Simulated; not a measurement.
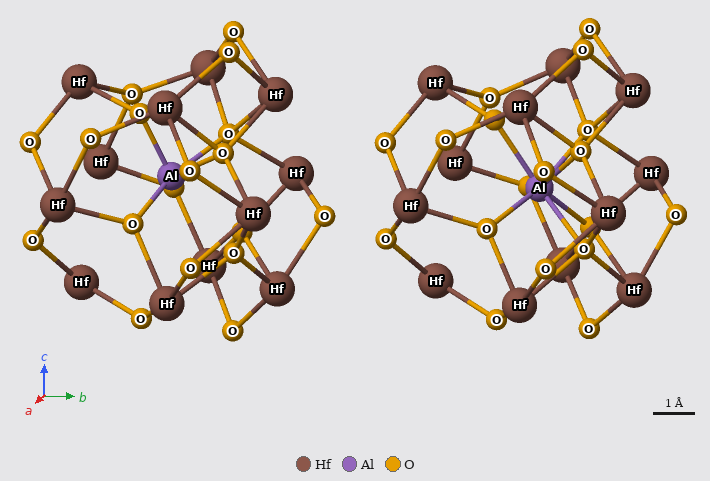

Two geometries of a defect cell of composition Hf31AlO63 (cell charge −1), drawn at one scale. One is the start of a relaxation, the other its converged end. A ball-and-stick model of the atoms within 4.2 Å of the atom that moves most (axes of the cell of the calculation (origin shifted)), seen slightly off an axis.

The calculation used DFT, PBEsol, PAW, plane waves. Set-up: plane-wave cutoff 420 eV; k-point mesh 1 × 1 × 1; mesh shifted by (0.25, 0.25, 0.25); no spin polarisation; atoms relaxed in a fixed cell; force threshold 0.03 eV/Å; at most 80 steps.

Q: Which of the two is the end point?

A: The left one is the relaxed one. The atom that moves furthest is the Al atom (0.44 Å along [0 −1 1]). Largest moves by element: Al 0.44 Å, O 0.24 Å, Hf 0.12 Å. The lattice vectors keep their values. Some distances before and after: Al–O 2.223 → 2.802 Å, Al–O 2.141 → 2.703 Å, Al–O 2.126 → 1.861 Å, Al–O 2.132 → 1.957 Å. Among the angles between lasting bonds that change: Hf–O–Al 108.0° → 122.6°, O–Al–O 82.1° → 94.8°, Hf–O–Al 107.4° → 117.7°. Over 10 accepted moves (11 points after the start) the energy falls by 1.566 eV per cell of the calculation. The largest force component goes from 1.7 to 0.027 eV/Å. The line search rejected the trial step at point 5 of the run. The run took 53 s on 1 × NVIDIA H100 80GB HBM3 with 4 threads of AMD EPYC 7R13 Processor, peak memory 1.5 GiB.

Limits of the set-up: the cell is charged, on a uniform background, and energies carry no finite-size correction.
